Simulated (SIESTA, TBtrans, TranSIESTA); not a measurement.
# Green-function transport: Cu(111) with the stacking steps - + - + -, part 3 of 3

Aim: how much does the transmission of Cu(111) with the stacking steps - + - + - hang on the level of theory, and what does each level cost? The current runs along the third cell vector; the first and last atoms are layers of the leads.

SIESTA 5.4.2, TranSIESTA 5.4.2 and TBtrans 5.4.2; PBE, numerical atomic orbitals (DZP), PseudoDojo norm-conserving files converted to PSML; other levels are named step by step (the session's first sound run).

So far, transmission at the Fermi level: step 4 (transmission at zero bias, case PBE, DZP) 0.773; step 6 (T(E) at 0 V, case basis DZ) 0.782; step 8 (transmission at zero bias, case basis TZP, energy shift 0.002 Ry) 0.776. Also open channels of the lead: step 4 0.802; step 6 0.782; step 8 0.802.

In doubt: a PseudoDojo file used here is known to give poor structures and forces (steps 10, 11, 12, 14, 15), which bears on pressures, cells, forces and phonons.

## Step 10: Transmission at zero bias, case basis TZP

This step: PBE, numerical atomic orbitals (TZP), PseudoDojo norm-conserving files converted to PSML; open system by non-equilibrium Green functions (TBtrans 5.4.2).

File TBT.fdf:

```
TS.Voltage 0 eV
%block TBT.k
  20 0 0 0.0
  0 20 0 0.0
  0 0 1 0.0
%endblock TBT.k
%block TBT.Contour.line
  from -1.02 eV to 1.02 eV
  delta 0.04 eV
  method mid-rule
%endblock TBT.Contour.line
TBT.T.Bulk true
TBT.DOS.Gf true
TBT.T.Eig 0
TBT.Elecs.Eta 0.0001 eV
%include DEV.fdf
```

On the command line:

```sh
$ OMP_NUM_THREADS=1 mpirun -n 8 tbtrans TBT.fdf > tzp.tbt0.out
```

The log of the run:

```text
[set-up: chosen lines alone; mixer, timer, moment and ruler lines and repeats of a warning are left out throughout]
                           *  WELCOME TO TBtrans  *
reinit: Reading from file TBT.fdf
reinit: System Label: DEV
tbt: Number of transport k-points = 202
tbt: Electronic temperature (reference)             =  300.0000 K
tbt: No applied bias
tbt:           >> Electrodes <<
tbt: >> Left
tbt:   Chemical shift                               =    0.000000 eV
tbt:   Electronic temperature                       =  300.000000 K
[...]
tbt:   Electronic temperature                       =  300.000000 K
tbt:   Electrode self-energy imaginary Eta          =  0.1000E-03 eV
ts:              >> TBtrans contour <<
 Left principal cell is perfect!
 Right principal cell is perfect!
Region (12): [A]-device
  [ 4 -- 15 ]
  [ 1 -- 3 ]
  [ 4 -- 6 ]
  [ 16 -- 18 ]
  [ 13 -- 15 ]
Region (5): [TRI] device region
tbt: [memory] sum of electrode and sparse: 8.782 MB
tbt: Estimated file size of DEV.TBT.nc: 17.814 MB
[...]
Currents (ensure entire Fermi function window):
Left -> Right, V [V] / I [A]:  0.00000     V /  0.00000     A
Left -> Right, V [V] / P [W]:  0.00000     V /  0.00000     W
```

The job ended after 56 s (8 MPI ranks of INTEL XEON PLATINUM 8581C at 2.30GHz (Emerald Rapids), shared host; peak memory 0.41 GiB).

One spin. Table of transmission by energy, zero at the Fermi level:

| energy (eV) | transmission |
| --- | --- |
| -1.000 | 0.542 |
| -0.800 | 0.643 |
| -0.600 | 0.658 |
| -0.400 | 0.657 |
| -0.200 | 0.732 |
| 0.000 | 0.771 |
| 0.200 | 0.763 |
| 0.400 | 0.766 |
| 0.600 | 0.841 |
| 0.640 | 0.863 |
| 0.800 | 0.843 |
| 1.000 | 0.829 |

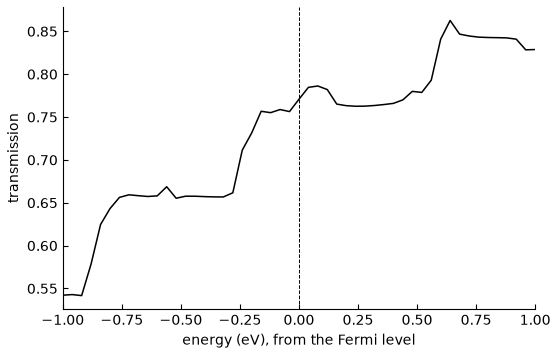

Transmission, plotted against energy.

The conductance is 0.771 G0, within 0.5 % of that of the case PBE, DZP. Per area that is a resistance of 9.6e-4 Ω µm², or 0.0377 fΩ m² once the contact resistance of the lead's 0.8021 channels (thermal mean) is taken off.

## Step 11: The junction at zero bias, case periodic cell

This step: PBE, numerical atomic orbitals (DZP), PseudoDojo norm-conserving files converted to PSML; periodic run of the junction (SIESTA 5.4.2).

Changed here: periodic cell. A periodic run needs no contour and no self-energies in its cycle; at zero bias it agrees with the open one where the leads screen well.

File DEV.fdf:

```
SystemLabel DEV
NumberOfAtoms 18
NumberOfSpecies 1
%block ChemicalSpeciesLabel
  1 29 Cu
%endblock ChemicalSpeciesLabel
LatticeConstant 1.0 Ang
%block LatticeVectors
  2.573869 0.000000 0.000000
  1.286934 2.229036 0.000000
  0.000000 0.000000 37.827990
%endblock LatticeVectors
AtomicCoordinatesFormat Ang
%block AtomicCoordinatesAndAtomicSpecies
  0.000000 0.000000 1.050777 1
  1.286934 0.743012 3.152332 1
  2.573869 1.486024 5.253887 1
  0.000000 0.000000 7.355442 1
  1.286934 0.743012 9.456997 1
  2.573869 1.486024 11.558552 1
  1.286934 0.743012 13.660107 1
  2.573869 1.486024 15.761662 1
  1.286934 0.743012 17.863217 1
  2.573869 1.486024 19.964772 1
  1.286934 0.743012 22.066327 1
  2.573869 1.486024 24.167882 1
  0.000000 0.000000 26.269437 1
  1.286934 0.743012 28.370992 1
  2.573869 1.486024 30.472547 1
  0.000000 0.000000 32.574102 1
  1.286934 0.743012 34.675657 1
  2.573869 1.486024 36.777212 1
%endblock AtomicCoordinatesAndAtomicSpecies
XC.Functional GGA
XC.Authors PBE
PAO.BasisSize DZP
PAO.EnergyShift 0.01 Ry
PAO.SplitNorm 0.15
Mesh.Cutoff 300 Ry
ElectronicTemperature 300 K
Spin non-polarized
MaxSCFIterations 200
SCF.MustConverge true
SCF.DM.Tolerance 0.0001
SCF.H.Tolerance 0.001 eV
SCF.Mixer.Method Pulay
SCF.Mixer.Weight 0.05
SCF.Mixer.History 10
WriteMullikenPop 1
%block kgrid.MonkhorstPack
  10 0 0 0.0
  0 10 0 0.0
  0 0 2 0.0
%endblock kgrid.MonkhorstPack
%block TS.Elecs
  Left
  Right
%endblock TS.Elecs
%block TS.Elec.Left
  HS ELEC.TSHS
  DM-init bulk
  chemical-potential Left
  semi-inf-direction -A3
  electrode-position 1
  bulk true
  Eta 0.0001 eV
  Out-of-core true
  tbt.Out-of-core false
%endblock TS.Elec.Left
%block TS.Elec.Right
  HS ELEC.TSHS
  DM-init bulk
  chemical-potential Right
  semi-inf-direction +A3
  electrode-position end -1
  bulk true
  Eta 0.0001 eV
  Out-of-core true
  tbt.Out-of-core false
%endblock TS.Elec.Right
%block TS.ChemPots
  Left
  Right
%endblock TS.ChemPots
%block TS.ChemPot.Left
  mu V/2
  contour.eq
    begin
      C-Left
      T-Left
    end
%endblock TS.ChemPot.Left
%block TS.Contour.C-Left
  part circle
  from -130.0 eV + V/2 to -10 kT + V/2
  points 40
  method g-legendre
%endblock TS.Contour.C-Left
%block TS.Contour.T-Left
  part tail
  from prev to inf
  points 10
  method g-fermi
%endblock TS.Contour.T-Left
%block TS.ChemPot.Right
  mu -V/2
  contour.eq
    begin
      C-Right
      T-Right
    end
%endblock TS.ChemPot.Right
%block TS.Contour.C-Right
  part circle
  from -130.0 eV - V/2 to -10 kT - V/2
  points 40
  method g-legendre
%endblock TS.Contour.C-Right
%block TS.Contour.T-Right
  part tail
  from prev to inf
  points 10
  method g-fermi
%endblock TS.Contour.T-Right
TS.Elecs.Neglect.Principal true
TS.Contours.Eq.Pole 2.5 eV
%block TS.Contours.nEq
  neq
%endblock TS.Contours.nEq
%block TS.Contour.nEq.neq
  part line
  from -|V|/2 - 5 kT to |V|/2 + 5 kT
  delta 0.02 eV
  method mid-rule
%endblock TS.Contour.nEq.neq
Diag.ParallelOverK true
SaveElectrostaticPotential true
DM.UseSaveDM true
SolutionMethod diagon
TS.HS.Save true
```

On the command line:

```sh
$ OMP_NUM_THREADS=1 mpirun -n 8 siesta DEV.fdf > periodic.scf0.out
```

The log of the run:

```text
[...]
initatomlists: Number of atoms, orbitals, and projectors:     18   342   324
siesta: k-grid: Number of k-points = 116
Attempting to read DM from file... Failed...
InitMesh: MESH = 24 x 24 x 400 = 230400
[...]
iscf     Eharris(eV)        E_KS(eV)     FreeEng(eV)     dDmax    Ef(eV) dHmax(eV)
[...]
scf:   24   -92849.941739   -92849.941737   -92849.958162  0.000033 -1.013086  0.001689
   scf:   25   -92849.941738   -92849.941738   -92849.958162  0.000043 -1.013012  0.001911
   scf:   26   -92849.941739   -92849.941738   -92849.958162  0.000100 -1.012772  0.001075
   scf:   27   -92849.941739   -92849.941738   -92849.958162  0.000051 -1.012649  0.000745
[...]
SCF Convergence by DM+H criterion
max |DM_out - DM_in|         :     0.0000506595
max |H_out - H_in|      (eV) :     0.0007446260
SCF cycle converged after 27 iterations
siesta:         Total =  -92849.941738
siesta:         Fermi =      -1.012649
Job completed
```

Wall time 50 s (8 MPI ranks); peak memory 1.6 GiB.

Counted from each run's Fermi level, the end layer's on-site energies lie 0.013 eV from those of the bulk electrode, a small step on average.

## Step 12: T(E) at 0 V, case periodic cell

This step: PBE, numerical atomic orbitals (DZP), PseudoDojo norm-conserving files converted to PSML; Hamiltonian of the periodic cell between leads' self-energies (TBtrans 5.4.2).

Changes to TBT.fdf since step 10:

```diff
@@ -1,2 +1,3 @@
 TS.Voltage 0 eV
+TBT.HS DEV.TSHS
 %block TBT.k
```

On the command line:

```sh
$ OMP_NUM_THREADS=1 mpirun -n 8 tbtrans TBT.fdf > periodic.tbt0.out
```

The log of the run:

```text
[set-up: chosen lines alone; mixer, timer, moment and ruler lines and repeats of a warning are left out throughout]
                           *  WELCOME TO TBtrans  *
reinit: Reading from file TBT.fdf
reinit: System Label: DEV
tbt: Number of transport k-points = 202
tbt: Electronic temperature (reference)             =  300.0000 K
tbt: No applied bias
tbt:           >> Electrodes <<
tbt: >> Left
tbt:   Chemical shift                               =    0.000000 eV
tbt:   Electronic temperature                       =  300.000000 K
[...]
tbt:   Electronic temperature                       =  300.000000 K
tbt:   Electrode self-energy imaginary Eta          =  0.1000E-03 eV
ts:              >> TBtrans contour <<
 Left principal cell is perfect!
 Right principal cell is perfect!
Region (12): [A]-device
  [ 4 -- 15 ]
  [ 1 -- 3 ]
  [ 4 -- 6 ]
  [ 16 -- 18 ]
  [ 13 -- 15 ]
Region (5): [TRI] device region
tbt: [memory] sum of electrode and sparse: 5.655 MB
tbt: Estimated file size of DEV.TBT.nc: 13.569 MB
[...]
Currents (ensure entire Fermi function window):
Left -> Right, V [V] / I [A]:  0.00000     V /  0.00000     A
Left -> Right, V [V] / P [W]:  0.00000     V /  0.00000     W
```

The job ended after 29 s (8 MPI ranks; peak memory 0.38 GiB).

One spin. The transmission by energy, zero at the Fermi level:

| energy (eV) | transmission |
| --- | --- |
| -1.000 | 0.543 |
| -0.800 | 0.649 |
| -0.600 | 0.660 |
| -0.400 | 0.657 |
| -0.200 | 0.733 |
| 0.000 | 0.781 |
| 0.200 | 0.763 |
| 0.400 | 0.767 |
| 0.600 | 0.847 |
| 0.800 | 0.842 |
| 1.000 | 0.829 |

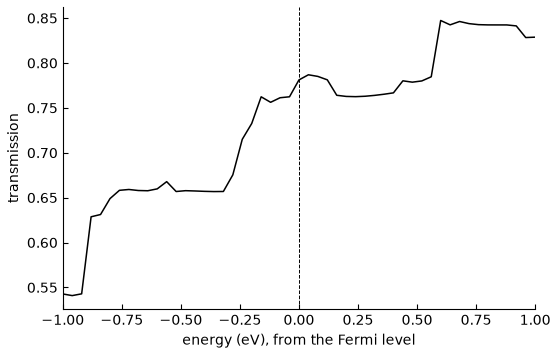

Transmission, plotted against energy.

The conductance is 0.776 G0, 0.56 % over that of the case PBE, DZP. Per area that is a resistance of 9.5e-4 Ω µm², or 0.0307 fΩ m² once the contact resistance of the lead's 0.8022 channels (thermal mean) is taken off.

## Step 13: Levels compared

This step: transmission of one junction over levels of basis, functional and code, with cost (SIESTA post-processed).

The levels are set side by side. They share one geometry, unless a row names other leads, so they differ by the settings that each row names.

Times from shared hosts. Ladder, by row:

| level | program | T at E_F, sum over listed spins | conductance (G0) | r.m.s. of T(E) from the first row | core-minutes, all zero-bias steps |
| --- | --- | --- | --- | --- | --- |
| PBE, DZP | TBtrans | 0.7726 | 0.772 | 0 | 19.88 |
| basis DZ | TBtrans | 0.7819 | 0.7819 | 0.05704 | 9.42 |
| basis TZP, energy shift 0.002 Ry | TBtrans | 0.7755 | 0.7738 | 0.0161 | 71.82 |
| basis TZP | TBtrans | 0.7707 | 0.7707 | 0.003782 | 48.83 |
| periodic cell | TBtrans | 0.7811 | 0.7763 | 0.007844 | 11.51 |

1e-10 stands for smaller values and for energies where a level's lead has no channel. Transmission against energy, zero at the Fermi level:

| energy (eV) | PBE, DZP | basis DZ | basis TZP, energy shift 0.002 Ry | basis TZP | periodic cell |
| --- | --- | --- | --- | --- | --- |
| -1.0000 | 0.542 | 0.637 | 0.542 | 0.542 | 0.543 |
| -0.7600 | 0.657 | 0.662 | 0.656 | 0.656 | 0.658 |
| -0.5200 | 0.656 | 0.678 | 0.667 | 0.655 | 0.657 |
| -0.2400 | 0.709 | 0.771 | 0.730 | 0.711 | 0.715 |
| 0.0000 | 0.773 | 0.782 | 0.776 | 0.771 | 0.781 |
| 0.2400 | 0.762 | 0.801 | 0.767 | 0.763 | 0.762 |
| 0.4800 | 0.779 | 0.856 | 0.782 | 0.780 | 0.779 |
| 0.6400 | 0.839 | 0.864 | 0.875 | 0.863 | 0.842 |
| 0.6800 | 0.846 | 0.878 | 0.873 | 0.847 | 0.846 |
| 0.7600 | 0.843 | 0.891 | 0.847 | 0.843 | 0.843 |
| 1.0000 | 0.829 | 0.900 | 0.830 | 0.829 | 0.829 |

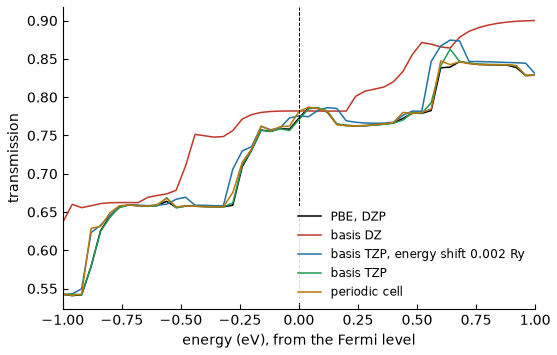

Transmission against energy.

## Step 14: Self-consistent junction, 0 V: circle = 16

This step: PBE, numerical atomic orbitals (DZP), PseudoDojo norm-conserving files converted to PSML; open system by non-equilibrium Green functions (TranSIESTA 5.4.2).

Changed here: circle 16. The number of points on the complex contour sets how well the equilibrium density is summed.

Changes to DEV.fdf since step 11:

```diff
@@ -43,4 +43,6 @@
 SCF.MustConverge true
-SCF.DM.Tolerance 0.0001
-SCF.H.Tolerance 0.001 eV
+SCF.DM.Tolerance 0.002
+SCF.H.Tolerance 0.03 eV
+TS.SCF.DM.Tolerance 0.0001
+TS.SCF.H.Tolerance 2.205e-04 Ry
 SCF.Mixer.Method Pulay
@@ -95,3 +97,3 @@
   from -130.0 eV + V/2 to -10 kT + V/2
-  points 40
+  points 16
   method g-legendre
@@ -115,3 +117,3 @@
   from -130.0 eV - V/2 to -10 kT - V/2
-  points 40
+  points 16
   method g-legendre
@@ -138,3 +140,5 @@
 DM.UseSaveDM true
-SolutionMethod diagon
-TS.HS.Save true
+SolutionMethod transiesta
+TS.Voltage 0 eV
+TS.SCF.dQ.Converge false
+TS.Contours.nEq.Eta 0.005 eV
```

On the command line:

```sh
$ OMP_NUM_THREADS=1 mpirun -n 8 siesta DEV.fdf > dzp.v0.scf0.out
```

The log of the run:

```text
[...]
initatomlists: Number of atoms, orbitals, and projectors:     18   342   324
siesta: k-grid: Number of k-points = 116
ts: Voltage                                         =    0.0000 Volts
Attempting to read DM, EDM from TSDE file... Failed...
Attempting to read DM from file... Failed...
InitMesh: MESH = 24 x 24 x 400 = 230400
[...]
iscf     Eharris(eV)        E_KS(eV)     FreeEng(eV)     dDmax    Ef(eV) dHmax(eV)
[...]
ts-scf:   19  -101589.473548  -101589.474323  -101589.474323  0.000141 -2.583357  0.002894
[...]
ts-scf:   21  -101589.474651  -101589.474595  -101589.474595  0.000008 -2.583357  0.003044
ts-q:   227.763    56.763     0.237    56.763     0.237  0.107E-02
ts-scf:   22  -101589.473496  -101589.474049  -101589.474049  0.000009 -2.583357  0.002495
[...]
SCF Convergence by DM+H criterion
max |DM_out - DM_in|         :     0.0000092491
max |H_out - H_in|      (eV) :     0.0024949079
     Q(TS) - Q(dev)          :     0.0010713748
SCF cycle converged after 22 iterations
Total charge                  [Q]  :    342.00107
Excess charge                [dQ]  :  1.07137E-03
siesta:         Total =  -92849.937410
siesta:         Fermi =      -2.583357
Job completed
```

It took 99 s on 8 MPI ranks; peak memory 1.6 GiB.

The open region is not held to a fixed charge; it ends 0.0011 electron over neutrality, which is small.

## Step 15: T(E) at 0 V: circle = 16

This step: PBE, numerical atomic orbitals (DZP), PseudoDojo norm-conserving files converted to PSML; open system by non-equilibrium Green functions (TBtrans 5.4.2).

Changes to TBT.fdf since step 12:

```diff
@@ -1,3 +1,2 @@
 TS.Voltage 0 eV
-TBT.HS DEV.TSHS
 %block TBT.k
```

On the command line:

```sh
$ OMP_NUM_THREADS=1 mpirun -n 8 tbtrans TBT.fdf > dzp.v0.tbt0.out
```

The log of the run:

```text
[set-up: chosen lines alone; mixer, timer, moment and ruler lines and repeats of a warning are left out throughout]
                           *  WELCOME TO TBtrans  *
reinit: Reading from file TBT.fdf
reinit: System Label: DEV
tbt: Number of transport k-points = 202
tbt: Electronic temperature (reference)             =  300.0000 K
tbt: No applied bias
tbt:           >> Electrodes <<
tbt: >> Left
tbt:   Chemical shift                               =    0.000000 eV
tbt:   Electronic temperature                       =  300.000000 K
[...]
tbt:   Electronic temperature                       =  300.000000 K
tbt:   Electrode self-energy imaginary Eta          =  0.1000E-03 eV
ts:              >> TBtrans contour <<
 Left principal cell is perfect!
 Right principal cell is perfect!
Region (12): [A]-device
  [ 4 -- 15 ]
  [ 1 -- 3 ]
  [ 4 -- 6 ]
  [ 16 -- 18 ]
  [ 13 -- 15 ]
Region (5): [TRI] device region
tbt: [memory] sum of electrode and sparse: 5.655 MB
tbt: Estimated file size of DEV.TBT.nc: 13.569 MB
[...]
Currents (ensure entire Fermi function window):
Left -> Right, V [V] / I [A]:  0.00000     V /  0.00000     A
Left -> Right, V [V] / P [W]:  0.00000     V /  0.00000     W
```

Elapsed: 29 s, on 8 MPI ranks; peak memory 0.38 GiB.

One spin. Transmission against energy, zero at the Fermi level:

| energy (eV) | transmission |
| --- | --- |
| -1.000 | 0.542 |
| -0.880 | 0.594 |
| -0.760 | 0.657 |
| -0.640 | 0.657 |
| -0.520 | 0.656 |
| -0.400 | 0.657 |
| -0.280 | 0.660 |
| -0.160 | 0.759 |
| -0.040 | 0.759 |
| 0.000 | 0.773 |
| 0.040 | 0.786 |
| 0.160 | 0.764 |
| 0.280 | 0.763 |
| 0.400 | 0.766 |
| 0.520 | 0.779 |
| 0.640 | 0.840 |
| 0.680 | 0.846 |
| 0.760 | 0.843 |
| 0.880 | 0.842 |
| 1.000 | 0.829 |

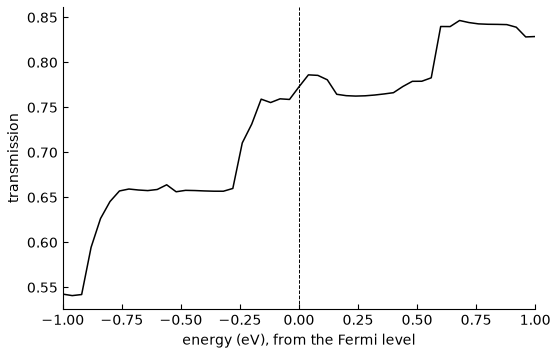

Transmission, plotted against energy.

The conductance is 0.772 G0, within 0.5 % of that of the case PBE, DZP. Per area that is a resistance of 9.6e-4 Ω µm², or 0.0358 fΩ m² once the contact resistance of the lead's 0.8022 channels (thermal mean) is taken off.

## Step 16: Summary of results

| Property | Result |
| --- | --- |
| conductance, PBE, DZP | 0.772 G₀ |
| conductance, basis DZ | 0.782 G₀ |
| conductance, basis TZP, energy shift 0.002 Ry | 0.774 G₀ |
| conductance, basis TZP | 0.771 G₀ |
| conductance, periodic cell | 0.776 G₀ |
| conductance, circle 16, no harm here | 0.772 G₀ |

In words: The conductance is 0.772 G0 by PBE, DZP and spans 0.771 (basis TZP) to 0.782 G0 (basis DZ) over the 5 levels of the ladder counted here; side tests aren't counted. So the choice moves it by 1.5 %; the share of each level's own lead channels that is reflected runs from 0.055 to 3.9 %. In the case PBE, DZP the junction passes 96 % of what the lead's channels allow, close to ballistic. Among rungs that give a conductance the cost spans 9.4 to 72 core-minutes on shared hosts, where costs within about 30 % count as alike and the number of cycles enters too; among the ladder's rungs the cheapest within 10 % of the conductance by PBE, DZP is basis DZ or periodic cell, a match at the Fermi level that need not hold over the whole curve. The geometry stands as built, unrelaxed. The transverse mesh and the energy step were not refined, so the conductance is not shown to be converged. TranSIESTA warns that the electrodes have fewer than the 20 k-points along the current that it recommends. Of the session's 19 records, 5 are not shown: repeated electrode runs and relaxations, cycles of the same form as earlier ones, some side tests of settings, or summaries that rest on unsound runs.

[Logs are printed without paths, hosts, clocks, repeated set-up lines and the standing remarks that a program may print on its own settings, such as how far it seeks lower states.]

[Hosts, paths, dates, database ids (printed as entryN), source tags and the programs' standing remarks are cut or masked in the printed files.]

[The hand estimate by Mott's formula is printed only where it lies within 25 % of the full integral.]
